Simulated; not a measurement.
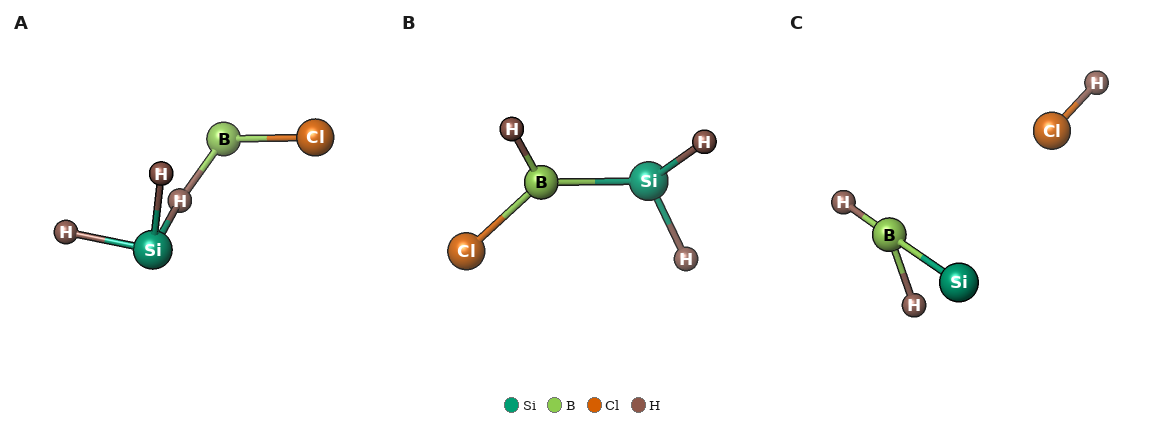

3 stationary structures of one formula. The species has charge −1 and is a spin singlet. Geometries: PBE0-D4/def2-TZVPD. Electronic energies: RHF-CCSD(T) (frozen core)/def2-TZVPPD, without zero-point energy. No frequency run is at hand to confirm each as a minimum.

Which structure is the most stable?

Answer. B is lowest (C1); C lies 2.359 eV above it (C1), A lies 2.682 eV above it (C1).

Time and hardware: 3 timed runs behind this (CCSD(T)/def2-TZVPPD; inputs of 6 atoms) took 30 to 33 s of wall time each, on 2 threads of Arm Neoverse V2. The hosts were shared, so the times are rough. The program was a development build.
